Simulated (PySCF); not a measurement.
# Re: atomic calculation

Re, configuration 1s2 2s2 2p6 3s2 3p6 3d10 4s2 4p6 4d10 4f14 5s2 5p6 5d4 6s2 7s1, multiplicity 6. Computed at this level: unrestricted HF, def2-TZVPPD with ECP60, scalar-relativistic core potential (PySCF).

**Input file**
```python
from pyscf import gto, scf, dft, mp, cc
mol = gto.M(atom="Re 0 0 0", charge=0, spin=5, symmetry="D2h",
            basis="def2-TZVPPD",
            ecp="def2-TZVPPD")
mf = scf.UHF(mol)
mf.irrep_nelec = {'Ag': (4, 2), 'B1g': (1, 0), 'B2g': (1, 0), 'B3g': (1, 0), 'B1u': (1, 1), 'B2u': (1, 1), 'B3u': (1, 1)}
mf.kernel()
```

The script is an equivalent of what the driver set up; the driver started from orbitals of its own, so the log can be shorter than this script's would be, and it computed the properties (radii, ⟨L²⟩, response) afterwards. It held the occupations shell by shell, which the script's counts by irreducible representation don't always enforce.

Hardware: 1 CPU thread, shared host.

**The program's output (extracts)**
```
damping factor = 0
level_shift factor = 0
DIIS = <class 'pyscf.scf.diis.CDIIS'>
diis_start_cycle = 1
diis_space = 10
diis_damp = 0
SCF conv_tol = 1e-09
SCF conv_tol_grad = None
number electrons alpha = 10  beta = 5
cycle= 1 E= -77.1753734947686  delta_E= -0.00537  |g|= 0.0241  |ddm|=  0.1
cycle= 2 E= -77.1762225387336  delta_E= -0.000849  |g|= 0.0122  |ddm|= 0.0394
cycle= 3 E= -77.1769980890132  delta_E= -0.000776  |g|= 0.0103  |ddm|= 0.0481
cycle= 4 E= -77.1794970051364  delta_E= -0.0025  |g|= 0.00924  |ddm|= 0.244
cycle= 5 E= -77.1795595444261  delta_E= -6.25e-05  |g|= 0.00756  |ddm|= 0.0115
cycle= 6 E= -77.1801071137652  delta_E= -0.000548  |g|= 0.00245  |ddm|= 0.14
cycle= 7 E= -77.1801879823849  delta_E= -8.09e-05  |g|= 0.00278  |ddm|= 0.0716
cycle= 8 E= -77.1801921610013  delta_E= -4.18e-06  |g|= 0.00122  |ddm|= 0.00709
cycle= 9 E= -77.1801941017465  delta_E= -1.94e-06  |g|= 0.000299  |ddm|= 0.0107
cycle= 10 E= -77.1801942108132  delta_E= -1.09e-07  |g|= 5.84e-05  |ddm|= 0.00401
cycle= 11 E= -77.1801942148436  delta_E= -4.03e-09  |g|= 1.39e-05  |ddm|= 0.000723
cycle= 12 E= -77.1801942150644  delta_E= -2.21e-10  |g|= 3.01e-06  |ddm|= 0.000144
converged SCF energy = -77.1801942150644  <S^2> = 8.7588933  2S+1 = 6.0029637
```

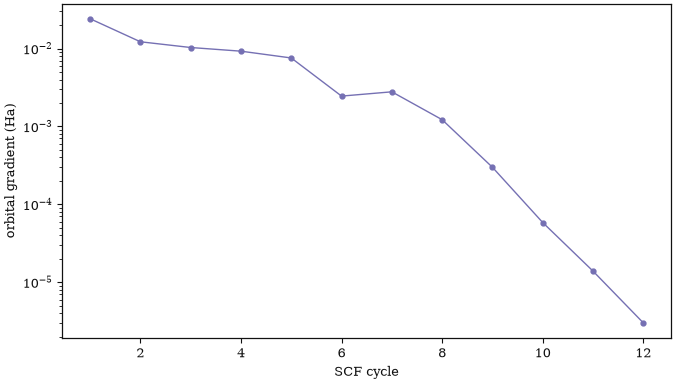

Convergence: orbital gradient against the SCF cycle. The residual falls almost steadily, with no more than small rises or pauses. It goes from 0.024 to 3.0×10⁻⁶ in 12 steps.

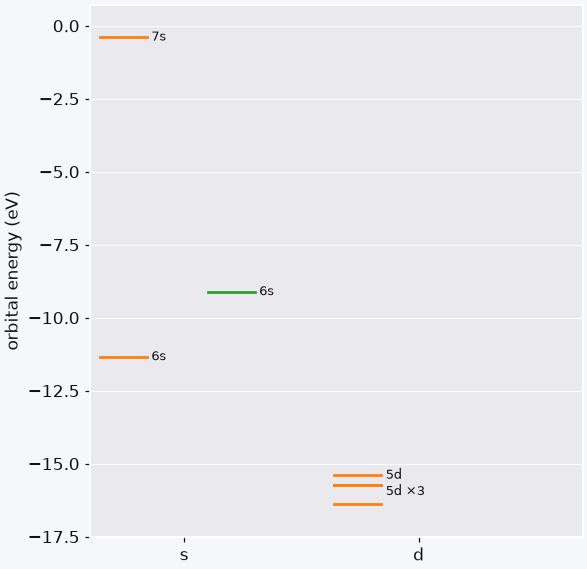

Orbital energies of the mean field, from the top down to −16.4 eV, by angular momentum, α spin at the left of each column and β at the right; ×n counts the orbitals under one label. Empty levels that the record names by l alone aren't drawn. The highest filled orbital is 7s α at −0.394 eV, the lowest empty one d α at −2.54 eV.

**Summary**

- outcome: converged
- total energy (valence electrons, under a core potential): −77.180194 hartree
- ⟨S²⟩: 8.759
- ⟨L²⟩: 7.15
- SCF iterations: 12
- CPU time: 3.6 s (integrals apart)

**Notes**

The driver held the occupations shell by shell, and empty d and p levels lie below the filled 7s. The script shown fixes the counts by irreducible representation only, so by itself it can fall to another configuration. This is not the ground configuration of the species. ⟨L²⟩ departs from that of the intended term, so the determinant mixes terms. To bear in mind: unstable response matrix: no polarizability.
